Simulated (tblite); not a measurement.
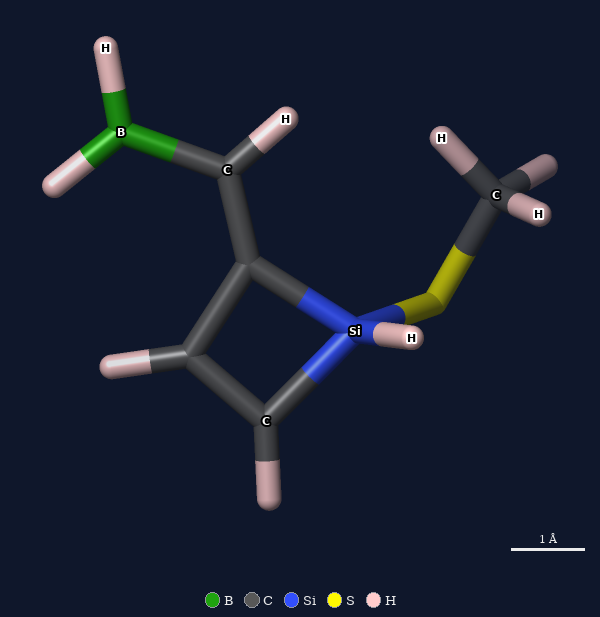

**Figure 1.** The starting structure (stick view, seen at a tilt).

# Geometry relaxation of C₅H₉BSSi (part 1 of 4)

- system: C₅H₉BSSi
- method: GFN2-xTB geometry optimisation, gas phase (tblite 0.8.0)

It belongs to a series of runs on one base structure; here: H on Si replaced by SCH3.

The input
```
{"job": {"kind": "relax", "xc": "GFN2-xTB", "basis": "xTB"}, "charge": 0, "multiplicity": 1}
B     -1.926500     2.003800     1.114500
C     -0.726100     1.044300     0.921800
C     -0.786000    -0.036000     0.152200
C     -1.860900    -0.661500    -0.738400
C     -1.142500    -1.758700    -1.162500
Si     0.312800    -1.294100    -0.291000
S      1.862800    -0.595900    -1.620700
C      2.934600     0.017300    -0.271900
H     -1.827100     2.945900     1.820800
H     -2.962000     1.807200     0.561800
H      0.195000     1.253300     1.458100
H     -2.880600    -0.365200    -0.933300
H     -1.375600    -2.584500    -1.815400
H      0.710100    -2.204700     0.796100
H      3.192600    -0.807700     0.414200
H      2.411800     0.821400     0.297300
H      3.860700     0.427100    -0.713300
```

The first line tells a small driver script what to run in tblite; the rest is the geometry in Å.

Run on 1 CPU thread, shared host.

Run as:
```bash
OMP_NUM_THREADS=1 python <driver script> task.json out
```

The program's output
```
step      E/eV     max force
  0    -581.68958    7.445
  1    -582.27006    2.195
  2    -582.36052    1.190
  3    -582.41197    0.677
  4    -582.46262    0.615
  5    -582.51281    0.476
  6    -582.54568    0.537
  7    -582.57102    0.406
  8    -582.59155    0.387
  9    -582.61000    0.430
 10    -582.62684    0.373
 11    -582.64106    0.340
 12    -582.64991    0.213
 13    -582.65564    0.154
 14    -582.66019    0.132
 15    -582.66407    0.139
 16    -582.66692    0.130
 17    -582.66890    0.099
 18    -582.67052    0.087
 19    -582.67211    0.095
 20    -582.67360    0.094
 21    -582.67470    0.069
 22    -582.67553    0.070
 23    -582.67641    0.089
 24    -582.67756    0.101
 25    -582.67899    0.118
 26    -582.68043    0.116
 27    -582.68156    0.081
 28    -582.68229    0.058
 29    -582.68275    0.044
 30    -582.68312    0.046
 31    -582.68349    0.053
 32    -582.68387    0.045
 33    -582.68427    0.049
 34    -582.68466    0.039
 35    -582.68501    0.044
 36    -582.68529    0.043
 37    -582.68548    0.035
 38    -582.68566    0.039
 39    -582.68586    0.039
 40    -582.68609    0.044
 41    -582.68627    0.028
 42    -582.68638    0.021
 43    -582.68647    0.023
 44    -582.68660    0.029
 45    -582.68675    0.033
 46    -582.68688    0.022
 47    -582.68696    0.019
 48    -582.68701    0.018
 49    -582.68706    0.020
 50    -582.68712    0.019
 51    -582.68719    0.016
 52    -582.68724    0.017
 53    -582.68731    0.021
 54    -582.68739    0.028
 55    -582.68751    0.026
 56    -582.68764    0.030
 57    -582.68777    0.028
 58    -582.68789    0.030
 59    -582.68801    0.036
 60    -582.68815    0.031
 61    -582.68830    0.037
 62    -582.68842    0.031
 63    -582.68850    0.021
 64    -582.68856    0.021
 65    -582.68862    0.022
 66    -582.68868    0.018
 67    -582.68873    0.017
 68    -582.68877    0.019
 69    -582.68882    0.023
 70    -582.68891    0.034
 71    -582.68902    0.033
 72    -582.68910    0.020
 73    -582.68915    0.017
 74    -582.68918    0.017
 75    -582.68920    0.019
 76    -582.68923    0.014
 77    -582.68924    0.006
```

Trajectory as extended XYZ (Å, eV, eV/Å), 48 of the 78 frames kept, from step=0 to step=77
```
17
Properties=species:S:1:pos:R:3:forces:R:3 step=0 energy=-581.68958
B    -1.9265    2.0038    1.1145   -0.2240   0.1690  -0.0060
C    -0.7261    1.0443    0.9218   -1.0650   1.3160   0.5430
C    -0.7860   -0.0360    0.1522   -4.1370   2.6030   0.0660
C    -1.8609   -0.6615   -0.7384    1.5570  -0.6880   0.4790
C    -1.1425   -1.7587   -1.1625   -3.5240   0.0660  -1.5040
Si    0.3128   -1.2941   -0.2910    6.6330  -3.3700   0.2830
S     1.8628   -0.5959   -1.6207    0.2550  -0.1200   0.5400
C     2.9346    0.0173   -0.2719    0.3040   0.4600   0.4820
H    -1.8271    2.9459    1.8208   -0.0210  -0.2030  -0.1490
H    -2.9620    1.8072    0.5618    0.4440   0.0510   0.2160
H     0.1950    1.2533    1.4581    0.0300  -0.1920  -0.1120
H    -2.8806   -0.3652   -0.9333    0.2570   0.0410   0.0680
H    -1.3756   -2.5845   -1.8154   -0.5090   0.2790  -0.0040
H     0.7101   -2.2047    0.7961    0.3150   0.0460  -0.1420
H     3.1926   -0.8077    0.4142   -0.1440   0.3950  -0.4150
H     2.4118    0.8214    0.2973    0.3940  -0.6160  -0.5120
H     3.8607    0.4271   -0.7133   -0.5660  -0.2360   0.1670
17
Properties=species:S:1:pos:R:3:forces:R:3 step=2 energy=-582.36052
B    -1.9348    2.0131    1.1168   -0.3690   0.4610   0.1610
C    -0.7534    1.0824    0.9387   -0.5660  -0.7640  -0.7150
C    -0.8490   -0.0183    0.1372    0.3530   0.5700   0.5000
C    -1.8446   -0.6653   -0.7263   -0.2070   0.0490   0.1350
C    -1.1867   -1.7511   -1.1792    0.3910  -0.0640  -0.0210
Si    0.4094   -1.3476   -0.2933   -0.3520  -0.1540  -0.2150
S     1.8765   -0.5972   -1.6113    0.6310  -0.0020   0.0390
C     2.9421    0.0264   -0.2620    0.1210   0.0140   0.0380
H    -1.8282    2.9421    1.8177   -0.0790   0.1190   0.0520
H    -2.9516    1.8083    0.5668    0.1050   0.0220   0.0540
H     0.1937    1.2477    1.4538   -0.1890  -0.1420  -0.1760
H    -2.8679   -0.3657   -0.9302    0.2690   0.0390   0.1070
H    -1.3947   -2.5831   -1.8218   -0.6920   0.2060  -0.1350
H     0.7234   -2.2123    0.8021    0.5460  -0.4190   0.3690
H     3.1899   -0.7983    0.4048    0.0230   0.1170  -0.0870
H     2.4204    0.8085    0.2861    0.0680  -0.0590  -0.1040
H     3.8486    0.4223   -0.7099   -0.0530   0.0070  -0.0010
17
Properties=species:S:1:pos:R:3:forces:R:3 step=3 energy=-582.41197
B    -1.9423    2.0227    1.1201   -0.1690   0.1680   0.0440
C    -0.7667    1.0785    0.9315   -0.1790  -0.3070  -0.2400
C    -0.8456   -0.0169    0.1386    0.1000   0.2430   0.1960
C    -1.8499   -0.6623   -0.7222    0.5100  -0.3480   0.0960
C    -1.1788   -1.7494   -1.1778   -0.2440  -0.0240  -0.2130
Si    0.4054   -1.3523   -0.2989    0.0950  -0.2120   0.1180
S     1.8900   -0.5971   -1.6100    0.4200  -0.0960   0.0390
C     2.9451    0.0276   -0.2602    0.0680  -0.0180  -0.0320
H    -1.8297    2.9435    1.8181   -0.0620   0.2480   0.1460
H    -2.9484    1.8088    0.5684   -0.0690   0.0450  -0.0010
H     0.1902    1.2444    1.4502   -0.4240  -0.1380  -0.2750
H    -2.8603   -0.3655   -0.9277   -0.0880   0.1290   0.0440
H    -1.4097   -2.5810   -1.8264   -0.5650   0.3730   0.0220
H     0.7351   -2.2217    0.8107    0.4410  -0.1940   0.0850
H     3.1899   -0.7950    0.4021    0.0730   0.0060   0.0280
H     2.4226    0.8060    0.2830   -0.0030   0.0540  -0.0180
H     3.8461    0.4218   -0.7095    0.0940   0.0710  -0.0380
17
Properties=species:S:1:pos:R:3:forces:R:3 step=5 energy=-582.51281
B    -1.9645    2.0489    1.1285    0.1820  -0.2410  -0.0770
C    -0.8056    1.0738    0.9174    0.1830   0.1700   0.2010
C    -0.8365   -0.0201    0.1385   -0.0740  -0.2580  -0.0900
C    -1.8381   -0.6699   -0.7066    0.3160  -0.2950  -0.1780
C    -1.1777   -1.7507   -1.1896   -0.2970   0.1110   0.0200
Si    0.4131   -1.3780   -0.3014    0.3720  -0.1590   0.2500
S     1.9409   -0.6068   -1.6045   -0.2480  -0.3910  -0.0310
C     2.9571    0.0306   -0.2575    0.0900   0.0260  -0.0060
H    -1.8369    2.9635    1.8290   -0.0490   0.2270   0.1300
H    -2.9496    1.8137    0.5708   -0.3980   0.1290  -0.0800
H     0.1537    1.2291    1.4242   -0.2640   0.0640  -0.0680
H    -2.8440   -0.3585   -0.9181   -0.0950   0.0910   0.0710
H    -1.4796   -2.5532   -1.8361   -0.3620   0.1600  -0.0690
H     0.7888   -2.2525    0.8312    0.2150   0.1490  -0.3580
H     3.1961   -0.7887    0.3999    0.1910  -0.1200   0.2290
H     2.4270    0.8046    0.2753   -0.0760   0.1800   0.0840
H     3.8489    0.4263   -0.7110    0.3120   0.1590  -0.0290
17
Properties=species:S:1:pos:R:3:forces:R:3 step=7 energy=-582.57102
B    -1.9751    2.0585    1.1314   -0.0530  -0.1080  -0.0760
C    -0.8282    1.0710    0.9102    0.0660  -0.0230  -0.0010
C    -0.8301   -0.0325    0.1388   -0.0580  -0.1860   0.0100
C    -1.8260   -0.6797   -0.7031   -0.0470   0.0570  -0.1310
C    -1.1822   -1.7551   -1.1985    0.0340  -0.0190   0.1520
Si    0.4312   -1.4035   -0.2940   -0.1030   0.0160  -0.0420
S     1.9654   -0.6363   -1.6016   -0.2370  -0.3190   0.0810
C     2.9721    0.0344   -0.2546    0.0950   0.0040   0.0340
H    -1.8454    2.9871    1.8414   -0.0540  -0.1340  -0.1260
H    -2.9707    1.8258    0.5698   -0.2000   0.2090   0.0570
H     0.1183    1.2233    1.4054    0.2130   0.2180   0.2480
H    -2.8322   -0.3499   -0.9059    0.0080   0.0210   0.0650
H    -1.5516   -2.5238   -1.8475   -0.1470  -0.0090  -0.1140
H     0.8419   -2.2688    0.8278    0.1540   0.1170  -0.3160
H     3.2116   -0.7880    0.4099    0.1810   0.1000   0.1180
H     2.4274    0.8117    0.2728    0.0450   0.0000  -0.0390
H     3.8665    0.4377   -0.7124    0.1050   0.0540   0.0810
17
Properties=species:S:1:pos:R:3:forces:R:3 step=8 energy=-582.59155
B    -1.9788    2.0572    1.1298   -0.1460  -0.0220  -0.0660
C    -0.8317    1.0683    0.9078    0.0350  -0.0690  -0.0360
C    -0.8295   -0.0405    0.1403   -0.0090  -0.0420   0.0880
C    -1.8224   -0.6817   -0.7060   -0.1290   0.1380  -0.0310
C    -1.1840   -1.7591   -1.1988    0.0370  -0.0900   0.0890
Si    0.4355   -1.4111   -0.2910   -0.3030   0.0710  -0.1590
S     1.9650   -0.6555   -1.5989   -0.0190  -0.1670   0.1570
C     2.9795    0.0356   -0.2530    0.0460  -0.0340   0.0060
H    -1.8497    2.9920    1.8427   -0.0460  -0.2560  -0.2070
H    -2.9844    1.8356    0.5705   -0.0700   0.2000   0.1060
H     0.1119    1.2277    1.4059    0.2260   0.1960   0.2460
H    -2.8293   -0.3463   -0.9002    0.0340   0.0040   0.0360
H    -1.5783   -2.5133   -1.8532   -0.0390  -0.0250  -0.0790
H     0.8626   -2.2695    0.8163    0.1680   0.0150  -0.1820
H     3.2220   -0.7860    0.4173    0.1500   0.1980   0.0380
H     2.4281    0.8151    0.2717    0.1020  -0.0960  -0.1080
H     3.8764    0.4434   -0.7109   -0.0360  -0.0190   0.1010
17
Properties=species:S:1:pos:R:3:forces:R:3 step=10 energy=-582.62684
B    -1.9903    2.0505    1.1220   -0.0760  -0.0120  -0.0570
C    -0.8314    1.0630    0.9061   -0.0070   0.0060   0.0360
C    -0.8297   -0.0545    0.1480    0.0290   0.1930   0.1300
C    -1.8202   -0.6804   -0.7121   -0.0590   0.0270   0.1410
C    -1.1924   -1.7704   -1.1969   -0.1930   0.0520  -0.0180
Si    0.4275   -1.4201   -0.2929   -0.2680   0.0010  -0.1310
S     1.9647   -0.6958   -1.5852    0.3420   0.0900   0.1200
C     2.9928    0.0345   -0.2515   -0.0350  -0.0820  -0.0380
H    -1.8589    2.9855    1.8329   -0.0070  -0.2330  -0.1710
H    -3.0128    1.8631    0.5772    0.0390   0.0790   0.0750
H     0.1099    1.2459    1.4192   -0.0170   0.0570   0.0670
H    -2.8253   -0.3393   -0.8899   -0.0320   0.0300  -0.0400
H    -1.6215   -2.4965   -1.8656    0.1140  -0.0570  -0.0130
H     0.9062   -2.2691    0.7852    0.1450  -0.1160  -0.0020
H     3.2488   -0.7717    0.4330    0.0990   0.1760   0.0070
H     2.4346    0.8156    0.2639    0.0770  -0.1180  -0.1230
H     3.8909    0.4517   -0.7034   -0.1520  -0.0920   0.0150
17
Properties=species:S:1:pos:R:3:forces:R:3 step=11 energy=-582.64106
B    -1.9970    2.0466    1.1169    0.0050  -0.0500  -0.0550
C    -0.8312    1.0625    0.9075   -0.0150   0.0480   0.0740
C    -0.8298   -0.0572    0.1537    0.0160   0.1800   0.0740
C    -1.8212   -0.6786   -0.7112   -0.0470  -0.0020   0.1840
C    -1.2014   -1.7740   -1.1963   -0.2410   0.1130  -0.0500
Si    0.4176   -1.4242   -0.2972   -0.0440  -0.0700  -0.0310
S     1.9726   -0.7118   -1.5759    0.3230   0.0990   0.0350
C     2.9979    0.0319   -0.2516   -0.0310  -0.0730  -0.0230
H    -1.8632    2.9762    1.8239    0.0200  -0.1040  -0.0690
H    -3.0246    1.8777    0.5822    0.0150  -0.0030   0.0090
H     0.1092    1.2558    1.4273   -0.1280   0.0010  -0.0150
H    -2.8243   -0.3355   -0.8863   -0.0860   0.0600  -0.0550
H    -1.6374   -2.4909   -1.8716    0.1410  -0.0540   0.0170
H     0.9291   -2.2715    0.7707    0.0800  -0.0970  -0.0180
H     3.2635   -0.7607    0.4403    0.0890   0.0730   0.0610
H     2.4396    0.8127    0.2573    0.0010  -0.0440  -0.0690
H     3.8935    0.4530   -0.6996   -0.0980  -0.0750  -0.0680
17
Properties=species:S:1:pos:R:3:forces:R:3 step=13 energy=-582.65564
B    -2.0041    2.0414    1.1097    0.0230  -0.0290  -0.0180
C    -0.8338    1.0648    0.9121   -0.0180   0.0090   0.0350
C    -0.8291   -0.0544    0.1607    0.0040  -0.0260  -0.0390
C    -1.8269   -0.6751   -0.7008   -0.0870   0.0230   0.1010
C    -1.2188   -1.7713   -1.1968   -0.0550   0.1010   0.0090
Si    0.4083   -1.4323   -0.3034    0.1500  -0.0330   0.0050
S     1.9950   -0.7243   -1.5662    0.0450  -0.0510  -0.0740
C     3.0028    0.0268   -0.2514    0.0430  -0.0010   0.0630
H    -1.8662    2.9638    1.8130    0.0400   0.0660   0.0550
H    -3.0357    1.8908    0.5867   -0.0420  -0.0860  -0.0760
H     0.1022    1.2654    1.4345   -0.1040   0.0000  -0.0110
H    -2.8268   -0.3284   -0.8848   -0.1090   0.0890  -0.0090
H    -1.6477   -2.4881   -1.8772    0.1000  -0.0090   0.0430
H     0.9556   -2.2791    0.7555   -0.0140  -0.0390  -0.0820
H     3.2824   -0.7472    0.4513    0.0750  -0.0440   0.1240
H     2.4437    0.8084    0.2476   -0.0790   0.0470   0.0070
H     3.8921    0.4509   -0.7003    0.0260  -0.0180  -0.1310
17
Properties=species:S:1:pos:R:3:forces:R:3 step=15 energy=-582.66407
B    -2.0081    2.0385    1.1050   -0.0540   0.0490   0.0300
C    -0.8380    1.0649    0.9153   -0.0400  -0.0500  -0.0330
C    -0.8279   -0.0533    0.1631   -0.0220  -0.0930  -0.0310
C    -1.8369   -0.6713   -0.6880   -0.0600   0.0220  -0.0510
C    -1.2306   -1.7626   -1.1960    0.1240   0.0180   0.0600
Si    0.4106   -1.4380   -0.3084    0.0150   0.0760  -0.0540
S     2.0127   -0.7340   -1.5653   -0.0710  -0.1120  -0.0210
C     3.0086    0.0238   -0.2468    0.0620   0.0250   0.0530
H    -1.8651    2.9606    1.8100    0.0170   0.0550   0.0320
H    -3.0432    1.8916    0.5841    0.0020  -0.0850  -0.0650
H     0.0918    1.2706    1.4380    0.0170   0.0220   0.0410
H    -2.8352   -0.3182   -0.8841   -0.0240   0.0590   0.0690
H    -1.6464   -2.4871   -1.8771    0.0400   0.0410   0.0530
H     0.9699   -2.2877    0.7428   -0.0400  -0.0300  -0.0820
H     3.2978   -0.7416    0.4651    0.0320   0.0060   0.0560
H     2.4411    0.8081    0.2420   -0.0270   0.0030  -0.0010
H     3.8918    0.4478   -0.7097    0.0290  -0.0050  -0.0580
17
Properties=species:S:1:pos:R:3:forces:R:3 step=16 energy=-582.66692
B    -2.0105    2.0380    1.1038   -0.0590   0.0500   0.0360
C    -0.8399    1.0635    0.9159   -0.0440  -0.0340  -0.0270
C    -0.8281   -0.0546    0.1635   -0.0390  -0.0420   0.0020
C    -1.8418   -0.6697   -0.6844   -0.0100   0.0110  -0.0810
C    -1.2328   -1.7587   -1.1944    0.1220  -0.0130   0.0440
Si    0.4124   -1.4382   -0.3112   -0.0490   0.0910  -0.0470
S     2.0173   -0.7404   -1.5657   -0.0330  -0.0840   0.0320
C     3.0121    0.0231   -0.2439    0.0330   0.0090   0.0060
H    -1.8641    2.9608    1.8098   -0.0020   0.0270   0.0040
H    -3.0461    1.8896    0.5814    0.0330  -0.0700  -0.0430
H     0.0880    1.2731    1.4404    0.0250   0.0090   0.0320
H    -2.8396   -0.3127   -0.8824    0.0190   0.0310   0.0890
H    -1.6439   -2.4858   -1.8754    0.0180   0.0410   0.0430
H     0.9738   -2.2914    0.7355   -0.0450  -0.0330  -0.0700
H     3.3046   -0.7395    0.4721    0.0100   0.0450   0.0090
H     2.4392    0.8084    0.2400    0.0130  -0.0300  -0.0170
H     3.8925    0.4465   -0.7149    0.0060  -0.0100  -0.0120
```

Timing: the GFN2-xTB geometry optimisation behind this (17 atoms in its input) took 0.71 s (wall time) on one thread of AMD EPYC 7B13, with a peak memory of 0.18 GiB. The machine was shared, so the time is rough.
